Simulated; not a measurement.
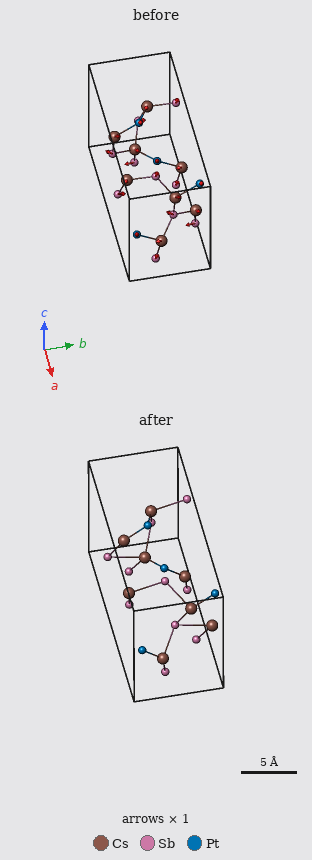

The structure of a crystal of Cs₂Sb₂Pt (built on the Ge2N2O-9 type type) before (top) and after (bottom) a relaxation, at one scale. The red arrows give the displacements (the part carried along by the change of the cell is left out), at their true length.

A ball-and-stick model of the conventional cell (2 times the calculation's cell), seen from a free direction. Lengths and directions refer to the drawn axes.

Theory: DFT, PBEsol, plane waves, PAW.

Input
```yaml
crystal:
  lattice:
    - [7.14908641, -3.88118343, 0.0]
    - [7.14908641, 3.88118343, 0.0]
    - [-4.54545835, 0.0, 7.26437475]
  atoms:
    - { symbol: Cs, position: [0.548215, 0.377031, 0.367184] }
    - { symbol: Cs, position: [0.377031, 0.548215, 0.867184] }
    - { symbol: Cs, position: [0.863809, 0.713277, 0.3761] }
    - { symbol: Cs, position: [0.713277, 0.863809, 0.8761] }
    - { symbol: Sb, position: [0.258455, 0.476726, 0.50154] }
    - { symbol: Sb, position: [0.476726, 0.258455, 0.00154] }
    - { symbol: Sb, position: [0.646405, 0.693188, 0.515931] }
    - { symbol: Sb, position: [0.693188, 0.646405, 0.015931] }
    - { symbol: Pt, position: [0.849404, 0.073689, 0.489246] }
    - { symbol: Pt, position: [0.073689, 0.849404, 0.989246] }
kpoints:
  mp_grid: { grid: [4, 4, 4] }
hamiltonian:
  xc: pbesol
scf:
  occupations: { method: fermi_dirac, width: 0.03 }
relax:
  f_tol: 0.01
  cell: {}
  max_steps: 120
output:
  write_density: true
  write_potential: true
  elf: true
  volumetric_format: npy
```

Launched with:
```bash
dft run input.yaml --threads 4 --pin off --max-ram 4608MiB --backend cpu --events-out ev --progress --plain --runs-dir out
```

> Summarise the run.

The run was cut off at its time limit before the relaxation converged, so the last structure is only a point on the way. The energy falls by 1444 meV per atom in 5 geometry steps. The largest force component goes from 2.7 to 1.4 eV/Å. Pressure: 16.04 GPa at the start and −0.82 GPa at the end. The largest moves relative to the cell, 0.96 Å, are those of Sb7 and Sb8. Sb8 goes roughly along [−1 −3 −2]. By element the largest moves are Sb 0.96 Å, Pt 0.65 Å, Cs 0.63 Å. The drawn cell changes as follows: a 14.298 → 15.958 Å (+11.6 %), b 7.762 → 8.555 Å (+10.2 %), c 8.569 → 9.428 Å (+10.0 %), β 122.0° → 122.5°; the volume changes by +34.6 %. Near-neighbour distances that change, for instance: Cs3–Sb8 2.648 → 3.559 Å, Cs3–Sb5 2.673 → 3.547 Å, Cs1–Sb7 2.666 → 3.513 Å, Cs3–Sb7 2.658 → 3.490 Å. Among the angles between lasting bonds that change: Sb6–Cs4–Sb7 118.8° → 82.2°, Sb5–Cs2–Sb6 119.0° → 87.5°, Cs2–Sb5–Cs3 112.1° → 80.7°. The space group stays Cc (No. 9).

The PBEsol relaxation behind this (10 atoms in its input) was stopped at its time limit after 5.9 min of wall time on 4 threads of Intel Xeon at 2.5 GHz (Skylake/Cascade Lake), with a peak memory of 1.4 GiB. The host was shared, so the time is rough. The program was a development build.
